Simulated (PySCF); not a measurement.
**C5H5Y (charge +2): density, localisation and related maps**

The calculation's input:

```
mol = gto.M(atom='''
Y     -0.00000     0.00000    -0.88340
C      1.21021    -0.00000     1.27590
C      0.37398     1.15097     1.27590
C     -0.97907     0.71134     1.27590
C     -0.97908    -0.71134     1.27590
C      0.37397    -1.15097     1.27590
H      2.30518    -0.00001     1.31361
H      0.71235     2.19235     1.31361
H     -1.86492     1.35496     1.31361
H     -1.86493    -1.35494     1.31361
H      0.71233    -2.19236     1.31361''',
    basis={'Y': 'def2-SVP', 'C': 'def2-SVP', 'H': 'def2-SVP'},
    ecp={'Y': 'def2-SVP'},
    charge=2, spin=0)
mf = dft.RKS(mol, xc='PBE0')
mf.grids.atom_grid = (75, 302)  # f atoms: at least (60, 302), unpruned
mf = mf.density_fit()  # Y def2-universal-JKFIT, C def2-universal-JKFIT, H def2-universal-JKFIT
mf.conv_tol = 1e-09; mf.max_cycle = 55
mf.kernel(dm0)
```

Launched as:

```sh
OMP_NUM_THREADS=2 python run.py
```

Core potentials replace the inner electrons of Y.

Theory: PySCF 2.14.0, RKS PBE0, Y def2-SVP with ECP28, C def2-SVP, H def2-SVP; non-relativistic Hamiltonian with scalar-relativistic core potentials where named; density fitting.

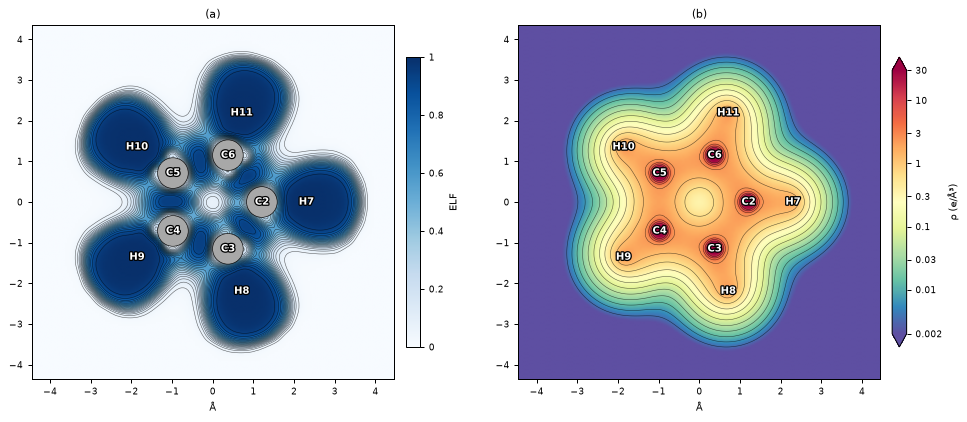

Figure 1. (a) electron localisation function; (b) electron density on the plane of atoms C5, C4 and H9. Grey discs cover the atomic cores in the ELF map.

> Interpret the plot.

- Atoms in the plane: C and H.
- C–C (1.42 Å): the density is about 2 e/Å³ at the midpoint; the ELF peaks at about 0.95 between the atoms; a covalent bond.
- C–H (1.10 Å): ρ is about 2 e/Å³ halfway; the ELF climbs to about 1 towards the hydrogen, as it does in any bond to H; an ordinary covalent bond to hydrogen.

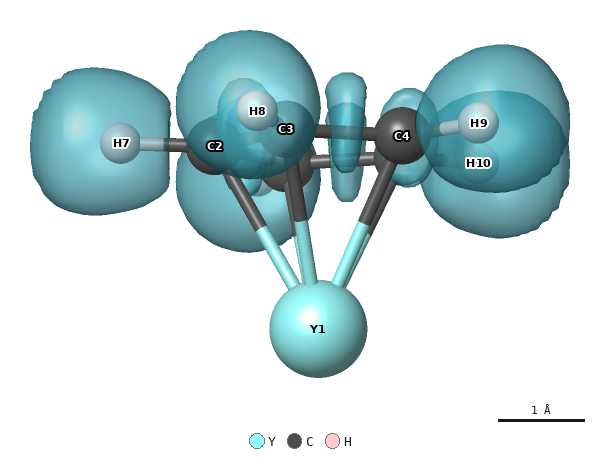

Figure 2. Isosurface of the electron localisation function at 0.85 (cyan), seen from one side. Core shells and regions of very low density are left out.

> Describe the localisation domains.

The ELF exceeds this value in five regions between bonded C–C atoms (shared pairs) and five regions around hydrogen nuclei. Profiles from the grid: C–Y (2.48 Å): the ELF peaks at about 0.65 in the valence shell of C, 0.8 Å from its nucleus, and is about 0.20 at the midpoint.

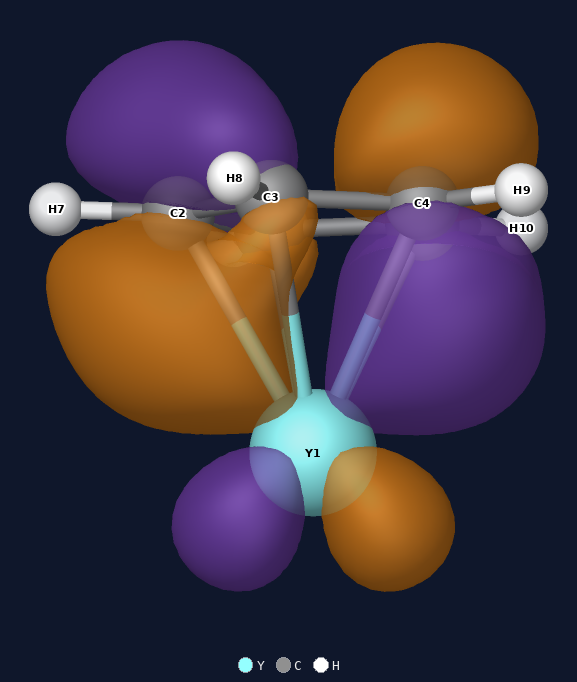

Figure 3. The HOMO at ±0.08 Å⁻³ᐟ² (orange and purple are the two phases), seen from one side.

> What is the character of this orbital?

By Hirshfeld shares it lies mainly on Y1 (about 20 %), C2 (about 20 %), C4 (about 20 %), C5 (about 20 %), C3 (about 5 %) and C6 (about 5 %). It is one of a degenerate set, so its orientation is arbitrary. Its energy is −17.25 eV.

Cost: the PySCF run behind this (11 atoms in its input) took 25 s (wall time) on 2 threads of Arm Neoverse V1. The host was shared, so the time is rough.
